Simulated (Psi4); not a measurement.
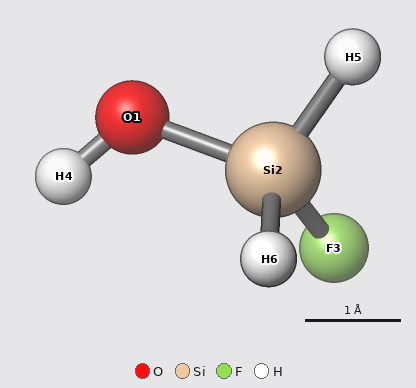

Fig. 1: The input geometry (ball-and-stick view, seen at a tilt; atoms are numbered from 1 in the order of the input). Bond lengths as drawn: F–Si 1.60 Å, H–O 0.96 Å, H–Si 1.47 to 1.48 Å and O–Si 1.63 Å.

# Property calculation, with input and output: SiH₃OF

System: SiH₃OF.
Method: TPSS/def2-TZVPD, RKS (Psi4 1.11).

The geometry comes from this level: PBE0-D4/def2-TZVP.

## The input (calc.py)
```python
import psi4

psi4.set_memory(1600000000)
psi4.set_num_threads(1)
psi4.core.set_output_file('run.log', False)

mol = psi4.geometry("""
0 1
O     -0.853500    -0.209200    -0.924100
Si     0.378300    -0.009300     0.123900
F      0.180800    -0.922800     1.417800
H     -1.714200     0.150200    -0.705600
H      1.595600    -0.458500    -0.575800
H      0.455100     1.385600     0.617600
units angstrom
symmetry c1
""")

psi4.set_options({
    'basis': 'def2-TZVPD',
    'puream': True,
    'scf_type': 'pk',
    'dft_radial_points': 35,
    'dft_spherical_points': 110,
})

e_tot, wfn = psi4.energy('tpss', molecule=mol, return_wfn=True)
psi4.oeprop(wfn, 'DIPOLE', 'QUADRUPOLE', 'MULLIKEN_CHARGES', 'LOWDIN_CHARGES', title='TPSS')
print(f'total energy {e_tot:.8f} hartree = {e_tot * 27.211386:.5f} eV')
for k, v in sorted(psi4.core.scalar_variables().items()):
    print(f'{k:45s} {v:18.10f}')
```

Launch command:
```bash
python calc.py
```

## The program's output
```
=> Loading Basis Set <=

    Name: DEF2-TZVPD
    Role: ORBITAL
    Keyword: BASIS

         ---------------------------------------------------------
                                   SCF
                              RKS Reference
                        1 Threads,   1525 MiB Core
         ---------------------------------------------------------

  ==> Geometry <==

    Molecular point group: c1
    Full point group: C1

    Geometry (in Angstrom), charge = 0, multiplicity = 1:

       Center              X                  Y                   Z               Mass
    ------------   -----------------  -----------------  -----------------  -----------------
         O           -0.864198837733     0.094651915981    -1.150672808417    15.994914619570
         SI           0.367601162267     0.294551915981    -0.102672808417    27.976926534650
         F            0.170101162267    -0.618948084019     1.191227191583    18.998403162730
         H           -1.724898837733     0.454051915981    -0.932172808417     1.007825032230
         H            1.584901162267    -0.154648084019    -0.802372808417     1.007825032230
         H            0.444401162267     1.689451915981     0.391027191583     1.007825032230

  Running in c1 symmetry.

  Rotational constants: A =      0.80657  B =      0.24856  C =      0.20704 [cm^-1]
  Rotational constants: A =  24180.35773  B =   7451.51440  C =   6206.79182 [MHz]
  Nuclear repulsion =  119.528429804854525

  Charge       = 0
  Multiplicity = 1
  Electrons    = 34
  Nalpha       = 17
  Nbeta        = 17

  ==> Algorithm <==

  SCF Algorithm Type is PK.
  DIIS enabled.
  MOM disabled.
  Fractional occupation disabled.
  Guess Type is SAD.
  Energy threshold   = 1.00e-06
  Density threshold  = 1.00e-06
  Integral threshold = 1.00e-12

  ==> Primary Basis <==

  Basis Set: DEF2-TZVPD
    Blend: DEF2-TZVPD
    Number of shells: 58
    Number of basis functions: 150
    Number of Cartesian functions: 168
    Spherical Harmonics?: true
    Max angular momentum: 3

  ==> DFT Potential <==

   => LibXC <=

    Version 7.1.2

   => Composite Functional: TPSS <=

    TPSS Meta-GGA XC Functional

    Deriv               =              1
    GGA                 =           TRUE
    Meta                =           TRUE

    Exchange Hybrid     =          FALSE
    MP2 Hybrid          =          FALSE

   => Exchange Functionals <=

    1.0000   XC_MGGA_X_TPSS

   => Correlation Functionals <=

    1.0000   XC_MGGA_C_TPSS

   => LibXC Density Thresholds  <==

    XC_MGGA_C_TPSS:  1.00E-15
    XC_MGGA_X_TPSS:  1.00E-15

   => Molecular Quadrature <=

    Radial Scheme          =       TREUTLER
    Pruning Scheme         =           NONE
    Nuclear Scheme         =       TREUTLER

    Blocking Scheme        =         OCTREE
    BS radius alpha        =              1
    Pruning alpha          =              1
    Radial Points          =             35
    Spherical Points       =            110
    Total Points           =          22738
    Total Blocks           =            235
    Max Points             =            250
    Max Functions          =            149
    Weights Tolerance      =       1.00E-15

  ==> Integral Setup <==

  Using integral reordering PK algorithm.
  Sizing the integral batches needed.
  Building batch lookup table.
   Calculation information:
      Number of atoms:                   6
      Number of AO shells:              58
      Number of primitives:             96
      Number of atomic orbitals:       168
      Number of basis functions:       150

      Integral cutoff                 1.00e-12
      Number of threads:                 1

	Batch   1 pq = [       0,   11325] index = [             0,64133475] size =     64133475
  Task number: 3
  Buffer size: 30375000
  Buffer per thread: 2
  We computed 1516634 shell quartets total.
  Whereas there are 1464616 unique shell quartets.
     3.55 percent of shell quartets recomputed by reordering.

  ==> DiskJK: Disk-Based J/K Matrices <==

    J tasked:                  Yes
    K tasked:                   No
    wK tasked:                  No
    Memory [MiB]:             1029
    Schwarz Cutoff:          1E-12

  Cached 50.2% of DFT collocation blocks in 0.111 [GiB].

  Minimum eigenvalue in the overlap matrix is 3.1489007891E-04.
  Reciprocal condition number of the overlap matrix is 3.6977279409E-05.
    Using symmetric orthogonalization.

  ==> Pre-Iterations <==

  SCF Guess: Superposition of Atomic Densities via on-the-fly atomic UHF (no occupation information).

   -------------------------
    Irrep   Nso     Nmo
   -------------------------
     A        150     150
   -------------------------
    Total     150     150
   -------------------------

  ==> Iterations <==

                        Total Energy        Delta E     RMS |[F,P]|

   @RKS iter SAD:  -466.12076301187119   -4.66121e+02   0.00000e+00
   @RKS iter   1:  -466.34480551325748   -2.24043e-01   5.97188e-03 DIIS/ADIIS
   @RKS iter   2:  -465.30402694996076    1.04078e+00   1.18419e-02 DIIS/ADIIS
   @RKS iter   3:  -466.58967795234207   -1.28565e+00   1.27897e-03 DIIS/ADIIS
   @RKS iter   4:  -466.59914161852942   -9.46367e-03   9.02556e-04 DIIS/ADIIS
   @RKS iter   5:  -466.60401800409431   -4.87639e-03   2.96076e-04 DIIS/ADIIS
   @RKS iter   6:  -466.60461232965133   -5.94326e-04   4.33639e-05 DIIS
   @RKS iter   7:  -466.60463106856309   -1.87389e-05   7.43409e-06 DIIS
   @RKS iter   8:  -466.60463162797180   -5.59409e-07   1.18342e-06 DIIS
   @RKS iter   9:  -466.60463164156818   -1.35964e-08   1.76169e-07 DIIS
  Energy and wave function converged.

  ==> Post-Iterations <==

   Electrons on quadrature grid:
      Ntotal   =   34.0001479532 ; deviation = 1.480e-04

    Orbital Energies [Eh]
    ---------------------

    Doubly Occupied:

       1A    -65.718049     2A    -24.404657     3A    -18.906600
       4A     -5.149299     5A     -3.524291     6A     -3.522327
       7A     -3.520304     8A     -1.114449     9A     -0.961249
      10A     -0.540117    11A     -0.465906    12A     -0.409221
      13A     -0.402081    14A     -0.376032    15A     -0.340761
      16A     -0.314340    17A     -0.297038

    Virtual:

      18A     -0.026525    19A     -0.004335    20A      0.018396
      21A      0.030586    22A      0.050070    23A      0.064687
      24A      0.068173    25A      0.080756    26A      0.090767
      27A      0.109571    28A      0.117361    29A      0.127223
      30A      0.143095    31A      0.160884    32A      0.162568
      33A      0.171000    34A      0.174365    35A      0.190150
      36A      0.222371    37A      0.230185    38A      0.235622
      39A      0.253020    40A      0.266322    41A      0.285387
      42A      0.291861    43A      0.306250    44A      0.312444
      45A      0.318617    46A      0.353707    47A      0.363855
      48A      0.377114    49A      0.400779    50A      0.410524
      51A      0.429153    52A      0.456370    53A      0.464885
      54A      0.485241    55A      0.515317    56A      0.531796
      57A      0.540619    58A      0.567591    59A      0.588808
      60A      0.620284    61A      0.627671    62A      0.639030
      63A      0.646262    64A      0.677886    65A      0.728400
      66A      0.750805    67A      0.798894    68A      0.799447
      69A      0.822851    70A      0.885869    71A      0.915682
      72A      0.957940    73A      0.989332    74A      1.033549
      75A      1.043229    76A      1.064822    77A      1.101022
      78A      1.135833    79A      1.146702    80A      1.161131
      81A      1.176477    82A      1.284892    83A      1.330730
      84A      1.355366    85A      1.380169    86A      1.397114
      87A      1.488290    88A      1.530763    89A      1.579442
      90A      1.589433    91A      1.699345    92A      1.776244
      93A      1.820108    94A      1.926993    95A      1.939267
      96A      2.024126    97A      2.052022    98A      2.077048
      99A      2.146886   100A      2.208104   101A      2.272829
     102A      2.314356   103A      2.368579   104A      2.402690
     105A      2.461995   106A      2.499669   107A      2.587731
     108A      2.678667   109A      2.739925   110A      2.812289
     111A      2.840663   112A      3.004229   113A      3.035256
     114A      3.103596   115A      3.378933   116A      3.388304
     117A      3.565327   118A      3.808333   119A      3.897756
     120A      4.246077   121A      5.135387   122A      5.162981
     123A      5.236955   124A      5.268001   125A      5.428949
     126A      5.465938   127A      6.195886   128A      6.252896
     129A      6.283571   130A      6.408472   131A      6.470793
     132A      6.545462   133A      6.585754   134A      6.833212
     135A      6.859717   136A      6.869945   137A      6.888572
     138A      6.920182   139A      6.980187   140A      6.990342
     141A      7.080057   142A      7.252692   143A      8.410243
     144A      8.419278   145A      8.540596   146A      8.562641
     147A      8.777575   148A     11.704592   149A     43.716912
     150A     57.087009

    Final Occupation by Irrep:
              A
    DOCC [    17 ]
    NA   [    17 ]
    NB   [    17 ]

  @RKS Final Energy:  -466.60463164156818

   => Energetics <=

    Nuclear Repulsion Energy =            119.5284298048545253
    One-Electron Energy =                -884.1865302131144517
    Two-Electron Energy =                 339.3097521794171598
    DFT Exchange-Correlation Energy =     -41.2562834127254732
    Empirical Dispersion Energy =           0.0000000000000000
    VV10 Nonlocal Energy =                  0.0000000000000000
    Total Energy =                       -466.6046316415681758

Computation Completed

Properties will be evaluated at   0.000000,   0.000000,   0.000000 [a0]

Properties computed using the SCF density matrix

 Multipole Moments:

 ------------------------------------------------------------------------------------
     Multipole            Electronic (a.u.)      Nuclear  (a.u.)        Total (a.u.)
 ------------------------------------------------------------------------------------

 L = 1.  Multiply by 2.5417464519 to convert [e a0] to [Debye]
 Dipole X            :         -0.4413080            0.1287650           -0.3125429
 Dipole Y            :         -1.9565794            2.4552553            0.4986759
 Dipole Z            :          2.2681641           -2.3910241           -0.1228601
 Magnitude           :                                                    0.6012116

 ------------------------------------------------------------------------------------

	total time  =         12 seconds =       0.20 minutes

Properties will be evaluated at   0.000000,   0.000000,   0.000000 [a0]

Properties computed using the TPSS density matrix

 Multipole Moments:

 ------------------------------------------------------------------------------------
     Multipole            Electronic (a.u.)      Nuclear  (a.u.)        Total (a.u.)
 ------------------------------------------------------------------------------------

 L = 1.  Multiply by 2.5417464519 to convert [e a0] to [Debye]
 Dipole X            :         -0.4413080            0.1287650           -0.3125429
 Dipole Y            :         -1.9565794            2.4552553            0.4986759
 Dipole Z            :          2.2681641           -2.3910241           -0.1228601
 Magnitude           :                                                    0.6012116

 L = 2.  Multiply by 1.3450342976 to convert [e a0^2] to [Debye ang]
 Quadrupole XX       :        -64.7113206           49.3222454          -15.3890753
 Quadrupole XY       :          0.3406392           -1.2982716           -0.9576325
 Quadrupole XZ       :        -34.7835885           34.8555251            0.0719366
 Quadrupole YY       :        -46.6113210           27.9204455          -18.6908755
 Quadrupole YZ       :         27.1816838          -27.0294596            0.1522241
 Quadrupole ZZ       :       -110.7689679           89.9080482          -20.8609197
 Traceless XX        :          9.3192158           -6.3946677            2.9245482
 Traceless YY        :         27.4192155          -27.7964675           -0.3772520
 Traceless ZZ        :        -36.7384314           34.1911352           -2.5472962

 ------------------------------------------------------------------------------------
  Mulliken Charges: (a.u.)
   Center  Symbol    Alpha    Beta     Spin     Total
       1     O     4.23821  4.23821  0.00000 -0.47642
       2    SI     6.79884  6.79884  0.00000  0.40232
       3     F     4.63240  4.63240  0.00000 -0.26480
       4     H     0.33803  0.33803  0.00000  0.32393
       5     H     0.49264  0.49264  0.00000  0.01472
       6     H     0.49988  0.49988  0.00000  0.00025

   Total alpha = 17.00000, Total beta = 17.00000, Total charge =  0.00000

  Lowdin Charges: (a.u.)
   Center  Symbol    Alpha    Beta     Spin     Total
       1     O     4.09696  4.09696  0.00000 -0.19391
       2    SI     6.80162  6.80162  0.00000  0.39676
       3     F     4.59372  4.59372  0.00000 -0.18744
       4     H     0.47551  0.47551  0.00000  0.04898
       5     H     0.51430  0.51430  0.00000 -0.02859
       6     H     0.51790  0.51790  0.00000 -0.03580

  Total alpha = 17.00000, Total beta = 17.00000, Total charge =  0.00000
```

## Standard output
```
total energy -466.60463164 hartree = -12696.95874 eV
CURRENT ENERGY                                   -466.6046316416
CURRENT REFERENCE ENERGY                         -466.6046316416
DD SOLVATION ENERGY                                 0.0000000000
DFT FUNCTIONAL TOTAL ENERGY                      -466.6046316416
DFT TOTAL ENERGY                                 -466.6046316416
DFT VV10 ENERGY                                     0.0000000000
DFT XC ENERGY                                     -41.2562834127
GRID ELECTRONS ALPHA                               17.0000739766
GRID ELECTRONS BETA                                17.0000739766
GRID ELECTRONS TOTAL                               34.0001479532
NUCLEAR REPULSION ENERGY                          119.5284298049
ONE-ELECTRON ENERGY                              -884.1865302131
PCM POLARIZATION ENERGY                             0.0000000000
PE ENERGY                                           0.0000000000
SCF ITERATION ENERGY                             -466.6046316416
SCF ITERATIONS                                      9.0000000000
SCF TOTAL ENERGY                                 -466.6046316416
TWO-ELECTRON ENERGY                               339.3097521794
XC GRID RADIAL POINTS                              35.0000000000
XC GRID SPHERICAL POINTS                          110.0000000000
XC GRID TOTAL POINTS                            22738.0000000000
```

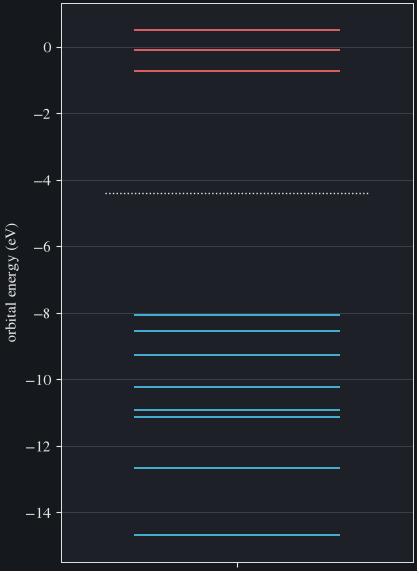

Fig. 2: Orbital energies near the frontier; the dotted line parts filled from empty levels, and levels within 0.02 eV of each other stand side by side. Highest filled −8.08 eV, lowest empty −0.72 eV, 7.36 eV apart.

## Summary

| quantity | value |
| --- | --- |
| outcome | converged |
| total energy | −466.604632 hartree |
| basis functions | 150 |
| HOMO | −8.08 eV |
| LUMO | −0.72 eV |
| dipole moment | 1.53 D |
| hardware | 1 thread of Intel Xeon (Sapphire Rapids), 16 GiB of memory available, shared host |
| wall time | 14 s |
| peak memory | 1.2 GiB |
